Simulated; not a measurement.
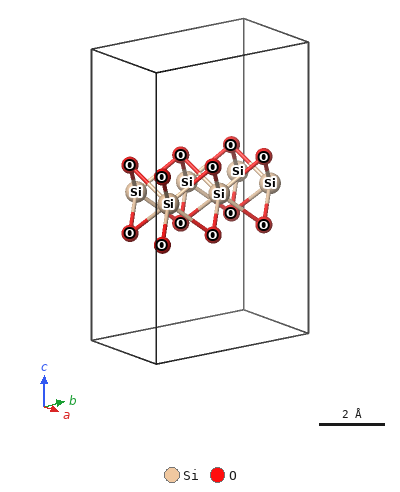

Figure 1. The input geometry (ball-and-stick view of the 2 × 3 repeat of the cell, with the vacuum cut short, seen slightly off an axis).

SiO₂: single-point calculation

- system: SiO₂ (slab, 3 atoms in the cell)
- method: DFT, LDA, plane waves, PAW, no spin polarisation

Some settings of this run were made unusual or wrong on purpose. The geometry comes from this level: r2SCAN.

## Input
```yaml
crystal:
  lattice:
    - [2.5989703723, 0.0, 0.0]
    - [-1.2994851861, 2.2507743661, 0.0]
    - [0.0, 0.0, 28.1290830376]
  atoms:
    - { symbol: Si, position: [0.3333333333, 0.6666666667, 0.3199535508] }
    - { symbol: O, position: [0.6666666667, 0.3333333333, 0.357992327] }
    - { symbol: O, position: [0.6666666667, 0.3333333333, 0.2819147747] }
  periodic: [true, true, false]
kpoints:
  mp_grid: { grid: [6, 6, 1] }
hamiltonian:
  xc: lda
scf:
  occupations: { method: fixed }
output:
  optics:
    e_range: [0, 10]
    de: 0.05
    sigma: 5
    scissors: 1.5
    scheme: fermi_dirac
    bands: auto
```

Machine: 4 threads of Arm Neoverse N1, 98 GiB of memory available, shared host.

Launch command:
```bash
dft run input.yaml --threads 4 --pin off --max-ram 5529MiB --backend cpu --events-out ev --progress --plain --runs-dir out
```

## What the program printed
```
Engine: dft, aarch64-unknown-linux-gnu
Pseudopotentials: kind: paw
Pseudopotential: Si, paw, valence charge 4, recommended cutoff 420 eV (normal), Si.paw
Pseudopotential: O, paw, valence charge 6, recommended cutoff 420 eV (normal), O.paw
Functional definition: SPW92
  exchange = slater_x
  correlation = pw_c
Crystal: 3 atoms, lattice volume = 164.547 Å³
Basis set: ecut = 420 eV, 3305 PW (Γ)
Bands: 12, of which v1, the nominal top of the filled ones, is band 8 counted from 1 (7 counted from 0)
Symmetry: 12 space group operations
Space group: P-6m2 (ITA 187), of the structure as read, at distance tolerance 5.5e-5 Å
k-points: 7 of 36 (time reversal used)
Non-local potential: Si, projectors of the file, l = 0: 2, l = 1: 2, l = 2: 2
Non-local potential: O, projectors of the file, l = 0: 2, l = 1: 2, l = 2: 1
PAW form: soft (Blöchl's): semilocal exchange-correlation on the pseudo side does not see the compensation charge
PAW frozen core: Si, regenerated for the run's functional, and the local potential with it (the file was generated under x = pbe(κ = 0.804, μ = 0.2195149727645171), c = pbe(β = 0.06672455060314922))
PAW frozen core: O, regenerated for the run's functional, and the local potential with it (the file was generated under x = pbe(κ = 0.804, μ = 0.2195149727645171), c = pbe(β = 0.06672455060314922))
PAW one-centre angular grid: Si, 110 points (default); XC on 64 Gauss nodes
PAW one-centre angular grid: O, 110 points (default); XC on 64 Gauss nodes
Initial density: superposition of atomic densities (neutral atoms: chi_scale 0, normalization atom), corrected by the library's trained network
Initial wavefunctions: pseudopotential atomic-orbital guess
Functional: x = slater, c = lda
SCF iter   1: F=—  HF=-1719.673965 eV  |F-HF|=—  |Δ(HF+E_count)|=         —  Δρ=9.05e-3  dr2=9.35e-2  ethr=1.77e-3  ⟨swp⟩=7.3  Hψ=698  notcnv=0  defer=11
preconditioner: auto → none  [insulator: Δε(μ)=3.398 eV  Ē_g=16.394 eV  n_scr=16 (ndim 8)  ℏωp=11.6 eV  f_vac=0.809  ε∞_Penn≈1.5]
SCF iter   2: F=—  HF=-1719.647479 eV  |F-HF|=—  |Δ(HF+E_count)|=   2.65e-2  Δρ=4.03e-3  dr2=1.56e-2  ethr=5.84e-4  ⟨swp⟩=4.0  Hψ=270  notcnv=0  defer=14
SCF iter   3: F=—  HF=-1719.642999 eV  |F-HF|=—  |Δ(HF+E_count)|=   4.48e-3  Δρ=1.67e-3  dr2=1.83e-3  ethr=9.76e-5  ⟨swp⟩=3.4  Hψ=191  notcnv=0  defer=14
SCF iter   4: F=—  HF=-1719.643162 eV  |F-HF|=—  |Δ(HF+E_count)|=   1.62e-4  Δρ=4.28e-4  dr2=1.72e-4  ethr=1.14e-5  ⟨swp⟩=3.6  Hψ=175  notcnv=0  defer=14
SCF iter   5: F=—  HF=-1719.643312 eV  |F-HF|=—  |Δ(HF+E_count)|=   1.50e-4  Δρ=9.05e-5  dr2=6.17e-6  ethr=1.07e-6  ⟨swp⟩=4.1  Hψ=205  notcnv=0  defer=14
SCF iter   6: F=—  HF=-1719.643337 eV  |F-HF|=—  |Δ(HF+E_count)|=   2.51e-5  Δρ=2.33e-5  dr2=5.45e-7  ethr=3.86e-8  ⟨swp⟩=4.1  Hψ=221  notcnv=0  defer=14
SCF iter   7: F=—  HF=-1719.643338 eV  |F-HF|=—  |Δ(HF+E_count)|=   9.52e-7  Δρ=7.16e-6  dr2=4.43e-8  ethr=3.40e-9  ⟨swp⟩=3.0  Hψ=173  notcnv=0  defer=14
SCF iter   8: F=—  HF=-1719.643338 eV  |F-HF|=—  |Δ(HF+E_count)|=   1.44e-8  Δρ=1.43e-6  dr2=2.09e-9  ethr=2.77e-10  ⟨swp⟩=3.1  Hψ=184  notcnv=0  defer=14
SCF iter   9: F=—  HF=-1719.643338 eV  |F-HF|=—  |Δ(HF+E_count)|=  7.21e-10  Δρ=1.36e-7  dr2=1.15e-11  ethr=1.31e-11  ⟨swp⟩=3.6  Hψ=187  notcnv=0  defer=14
SCF iter  10: F=-1719.643338 eV  HF=-1719.643338 eV  |F-HF|=1.61e-11  |Δ(HF+E_count)|=  1.91e-11  Δρ=1.51e-8  dr2=3.16e-13  ethr=1.00e-12  ⟨swp⟩=16.3  Hψ=644  notcnv=0
SCF 1 converged in 10 iterations: F = -1719.643338 eV  dr2 = 3.16e-13
  greatest PAW one-centre occupation: 0.868 electrons in one spin orbital (limit 2), on the O atom at site 2 (counted from 0), in its partial waves of l = 0
```

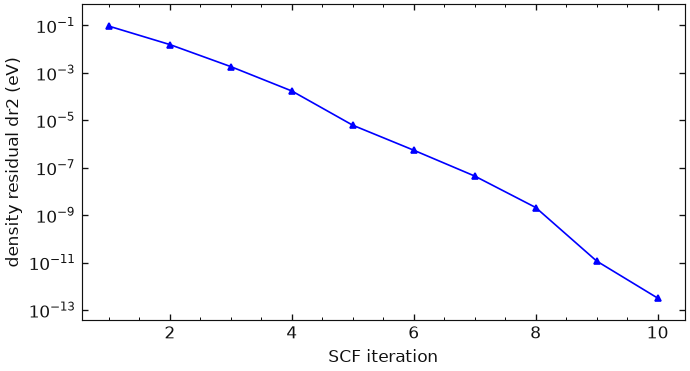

Figure 2. Convergence of the self-consistent field: density residual dr2 against the SCF iteration. The residual falls at every step.

```
NSCF: frozen V_eff on 7 k-points
Optics k sum: 0 of 7 k-points
Optics k sum: 1 of 7 k-points
Optics k sum: 2 of 7 k-points
Optics k sum: 3 of 7 k-points
Optics k sum: 4 of 7 k-points
Optics k sum: 5 of 7 k-points
Optics k sum: 6 of 7 k-points
Optics k sum: 7 of 7 k-points
Optics k sum: 0 of 7 k-points
Optics k sum: 1 of 7 k-points
Optics k sum: 2 of 7 k-points
Optics k sum: 3 of 7 k-points
Optics k sum: 4 of 7 k-points
Optics k sum: 5 of 7 k-points
Optics k sum: 6 of 7 k-points
Optics k sum: 7 of 7 k-points
NSCF: frozen V_eff on 1 k-points
NSCF: frozen V_eff on 1 k-points
NSCF: frozen V_eff on 1 k-points
output.optics: what the bands over the 231 summed would add to eps1, eps2 and the energy-loss function is held between a lower and an upper bound (1 Lanczos step). eps1, eps2 and their loss function (loss_summed_bands) are given on every row as the summed bands alone make them. Along an axis, on a row where the two bounds hold the loss function to about 1 % of the greater of itself and 0.5 % of |1/eps|, its cell (loss_completed) is given, with the completed eps1 and eps2 that it is formed of (a cell that is left empty reads nan in the table and null in the record). The two bounds hold it so along every axis on all 201 rows up to 10.000 eV. Under auto the run first worked up to 26.558 eV and, since the loss function's greatest value, with its upper flank down to half of it, did not stand under that energy, then up to 32.600 eV. The run works to bound the rows up to 32.600 eV and no higher ones: a peak of the loss function over that energy may be left empty with no warning. To have the run work for it, set output.optics.bands.spectra_wanted_up_to to a higher energy. perfect_screening_sum, loss_f_sum_n_eff and, beside carriers, perfect_screening_limit are those of loss_summed_bands: over the bounded function the two sums would run over rows that are not all bounded, and lack what the bands left out lay past the top of the energy grid. Bounded is said of the bands left out alone, which are those that the basis at basis.ecutwfc holds: it says nothing of that cutoff, of the k-point mesh, of what the sum inside its cells errs by (eps2_relative_error), of the factors of all_electron_strengths, nor of how far the SCF is converged. The bands left out are taken at the k-points, and what their mean over the points' cells stands off that by is in neither bound: the run's estimate of it, which the test of a row counts in, is 0.00 % of |eps| at the most among the values given; where the mean stood off by over 0.5 % the points' spread read 0.1 to 3 times that
SCF converged after 10 iterations
Free energy (F): -1719.643338 eV
Harris-Foulkes:  -1719.643338 eV  (|F-HF|=1.61e-11)
Internal energy: -1719.643338 eV  (E = F + TS)
E sigma→0 (E₀):  -1719.643338 eV
Fermi energy:    -8.987605 eV
--- Per-component energies (eV) ---
  E_band       = -266.152970
  E_kinetic    = 400.364274
  E_local      = -23797.141280  (includes V_loc(G=0)·N_el)
  E_nonlocal   = 123.139591
  E_hartree    = 11660.714063
  E_xc         = -202.383723
  E_vxc        = -237.186238  (∫ρ·V_xc dr)
  E_paw        = -780.493858  (= ΣΔE_a)
  E_vpaw       = -76.762445  (= ΣTr[D̂ρ^β])
  E_aug_tail   = 0.005032  (compensation charges beyond the density's cutoff)
  E_ewald      = 10875.874390
  E_core_change = 0.278174  (= ΣΔE_core)
  E_smearing   = -0.000000  (= −TS)
  E_closure    = -0.000000  (closes the sum)
  Σ components = -1719.643338   (vs F -1719.643338, Δ=0.00e0)
--- Band table (eV; the first three rows and the last of 7) ---
  k-point 0: bands = ["-30.8115", "-27.3414", "-15.5428", "-11.1929", "-11.1929", "-10.2174", "-9.7303", "-9.7303", "-5.5416", "-0.5778 (-0.5785°)", "-0.2916", "0.2358"]
  k-point 1: bands = ["-30.3267", "-26.9719", "-15.2736", "-13.4123", "-11.6289", "-11.2929", "-10.0498", "-9.9599", "-4.2093", "0.2007 (0.2004°)", "0.3552", "0.5289"]
  k-point 2: bands = ["-29.1348", "-26.0984", "-17.2384", "-13.9570", "-13.9112", "-12.3798", "-10.6326", "-9.4180", "-4.3593", "-1.5634", "2.3193", "2.6174"]
  k-point 6: bands = ["-27.9835", "-25.3034", "-17.1316", "-16.9129", "-14.1432", "-13.3436", "-13.1035", "-8.9876", "-3.4474", "-1.0354", "4.6385", "4.7921"]
  ° read free of the cell's end (the report's vacuum.weakly_bound_levels)
```

## File optics_head.txt
```
# E[eV]	eps2_xx	eps2_yy	eps2_zz	eps2_xy	eps2_xz	eps2_yz	eps1_xx	eps1_yy	eps1_zz	eps1_xy	eps1_xz	eps1_yz	loss_summed_bands_xx	loss_summed_bands_yy	loss_summed_bands_zz	eps1_completed_xx	eps1_completed_yy	eps1_completed_zz	eps2_completed_xx	eps2_completed_yy	eps2_completed_zz	loss_completed_xx	loss_co
# format = dft-optics/6
# eps_inf(xx yy zz) = 1.471198 1.471198 1.397021
# eps_inf_bands = all
# eps_inf_summed_bands(xx yy zz) = 1.469842 1.469842 1.395647
# eps_inf_completed(xx yy zz) = 1.471198 1.471198 1.397021
# k_sum = mesh_cells
# eps2_relative_error = 0.0003
# eps_inf_relative_error = 0.0054
# f_sum_n_eff(xx yy zz) = 13.686350 13.686350 13.712071 of n_electrons = 16.000000
# f_sum_n_eff_momentum_only(xx yy zz) = 12.997950 12.997950 12.859763
# loss_f_sum_n_eff(xx yy zz) = 14.884576 14.884576 14.795709
# perfect_screening_sum(xx yy zz) = 0.319655 0.319655 0.283486
# perfect_screening_sum_on_rows(xx yy zz) = 0.319655 0.319655 0.283486
# the maxima of the summed bands' own loss function (the loss_summed_bands columns) are measured between the rows too: peak_sampling_summed_bands says what part of their heights the rows count for, and missed_extrema_summed_bands lists those of which they count for under four fifths, the half width
# peak_sampling_summed_bands_xx(least_part_sampled least_sampled_at_ev n_extrema n_missed) = none
# peak_sampling_summed_bands_yy(least_part_sampled least_sampled_at_ev n_extrema n_missed) = none
# peak_sampling_summed_bands_zz(least_part_sampled least_sampled_at_ev n_extrema n_missed) = none
# peak_sampling_completed and missed_extrema_completed say the same of the loss function that is bounded in the bands left out (the loss_completed columns), of its maxima between two points that are bounded alone
# peak_sampling_completed_xx(least_part_sampled least_sampled_at_ev n_extrema n_missed) = none
# peak_sampling_completed_yy(least_part_sampled least_sampled_at_ev n_extrema n_missed) = none
# peak_sampling_completed_zz(least_part_sampled least_sampled_at_ev n_extrema n_missed) = none
# n_bands = 231
# n_bands_set_by = photon_energy
# the loss_summed_bands columns' heights are not shown to be converged in n_bands (drawn for output.optics.bands)
# valid_up_to_ev = 28.606229
# least_direct_gap_ev = 4.046350e0 at k(fractional) = 0.000000 -0.500000 0.000000, k_point = 3, channel = 0, bands = 7 8 (counted from 0)
# evaluated_top_ev = 203.700000
# all_electron_strengths = true
# band_completion = completed
# the eps1, eps2 and loss_summed_bands columns, and eps_inf_summed_bands or eps1_interband_at_0, are the summed bands' own on every row. eps_inf is eps_inf_completed where that is given along all three axes. loss_summed_bands is the loss function of that eps1 and eps2 (beside carriers the total's).
# response = whole
# tolerance = 0.01
# method = lanczos_chains
# lanczos_steps = 1
# chains_run = together
# ended_by = wanted_rows_settled
# boundable_up_to_ev = 43.606229
# wanted_up_to_ev = 32.600000
# the run works to bound the rows up to wanted_up_to_ev and no higher ones, so that a peak of the completed columns over that energy may read nan with no warning: a higher spectra_wanted_up_to under output.optics.bands (a deck at auto types it in the place of auto) has the run work for it too
# change_inside_cells = 0.0000 (estimated)
# the bands left out are taken at the k-points, and what their mean over the points' cells stands off that by is in neither bound: this much, as a part of |eps| at the most among the values given, which the test of a row counts in (under method = linear_solves it holds an estimate of how far a sum a
# bound_at_0(xx yy zz) = bounded bounded bounded
# rows_by_bound_xx(bounded bounds_too_wide limited_by_band_error limited_by_mesh_spread above_boundable_range not_finite) = 201 0 0 0 0 0
# rows_by_bound_yy(bounded bounds_too_wide limited_by_band_error limited_by_mesh_spread above_boundable_range not_finite) = 201 0 0 0 0 0
# rows_by_bound_zz(bounded bounds_too_wide limited_by_band_error limited_by_mesh_spread above_boundable_range not_finite) = 201 0 0 0 0 0
# bounded_ranges_ev_xx = 0.000000-10.000000
# bounded_ranges_ev_yy = 0.000000-10.000000
# bounded_ranges_ev_zz = 0.000000-10.000000
```

## What the run reported

```csv
quantity,value
outcome,converged
electrons treated,16
free energy,−1719.6433 eV
Fermi energy,−8.988 eV
gap on the k-point mesh,3.45 eV
wall time,53 s (CPU time 3.4 min)
peak memory,1.4 GiB
```

Some settings of this run were drawn to be unusual or wrong. It converged; results that depend on the unusual settings are not reference values.
